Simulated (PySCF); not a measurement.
**C6H10O2: density, localisation and related maps**

The calculation's input:

```
{"job": {"xc": "PBE0", "basis": "pcSseg-1", "kind": "nmr", "pop": true}, "charge": 0, "multiplicity": 1}
C      1.787285     0.624759    -0.510272
C      0.679714    -0.414403    -0.362972
C      0.806979    -1.200921     0.912028
O     -0.119933    -1.565131     1.580219
C     -0.752136     0.149197    -0.472053
C     -1.065608     1.235509     0.549369
C     -1.705030    -1.025131    -0.355466
O     -1.608027    -2.030722    -1.003514
H      1.659958     1.180954    -1.435526
H      2.758934     0.137033    -0.534638
H      1.777440     1.325167     0.320744
H      0.791199    -1.161706    -1.162045
H      1.848790    -1.450282     1.188976
H     -0.877036     0.555396    -1.483280
H     -0.435755     2.107543     0.394719
H     -2.102885     1.547434     0.450276
H     -0.913719     0.865159     1.559911
H     -2.538928    -0.873538     0.351870
```

Launched as:

```sh
OMP_NUM_THREADS=1 python ens_run.py task.json out
```

Geometry: GFN2-xTB.

Theory: PBE0/pcSseg-1, SCF density, gas phase, non-relativistic in PySCF 2.14.0.

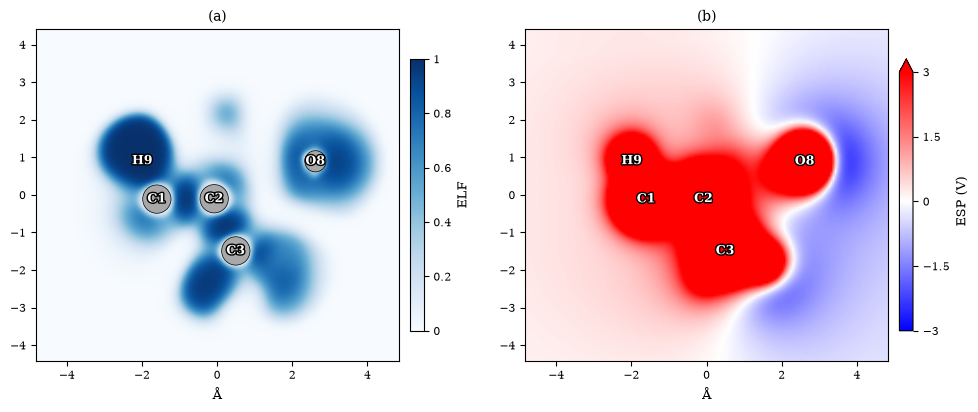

Figure 1. (a) electron localisation function; (b) molecular electrostatic potential on the plane of atoms C2, C1 and H9. Grey discs cover the atomic cores in the ELF map.

**Read the bonding off the picture.**

The section cuts through C, O and H sites. C–C (1.50 Å): the ELF peaks at about 0.95 between the atoms (localised, covalent bonding). C–H (1.09 Å): the ELF climbs to about 1 towards the hydrogen, as it does in any bond to H: a covalent bond by its length. The ELF also peaks beside O4 and O8, away from the bonds: lone-pair regions. In this plane, outside the dense part of the molecule, the potential is most negative (−2.2 V) near O8.

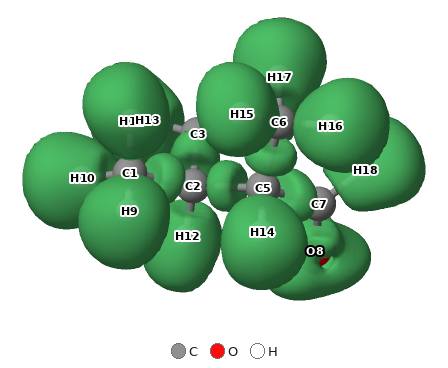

Figure 2. Isosurface of the ELF at 0.75 (green), seen from one side. Only the valence region is drawn (cores and ρ < 0.01 e/Å³ removed).

**Identify the bonds, lone pairs and shells in this picture.**

The ELF exceeds this value in five regions between bonded C–C atoms (shared pairs), ten regions around hydrogen nuclei and two regions on O in which the atom's valence shell and bonds are merged. Along the contacts the grid gives the following. C–O (1.20 Å): the ELF peaks at about 0.85 between the atoms: a short, multiple covalent bond.

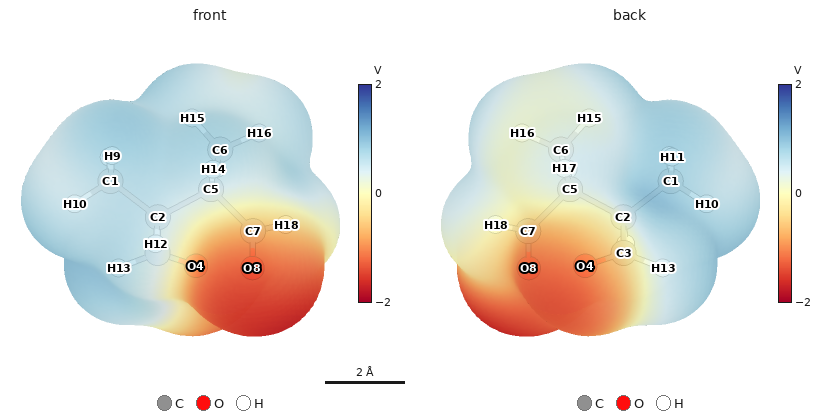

Figure 3. The electrostatic potential painted on the density surface at 0.001 e/bohr³, seen from the front and from behind; the colour scale runs from red (negative) to blue (positive).

**Where is the surface potential most negative and most positive?**

The most negative region (about −1.7 V) lies over O8, the most positive (about +1.0 V) over C2, C3, H10 and H13. O8 is a likely acceptor of a hydrogen bond.

**How polar is the molecule by this calculation?**

Its dipole moment is 4.07 D.

The PBE0/pcSseg-1 NMR shielding run behind this (18 atoms in its input) took 36 s of wall time on one thread of Arm Neoverse V1, with a peak memory of 1.1 GiB. The host was shared with other jobs, which can slow a run.
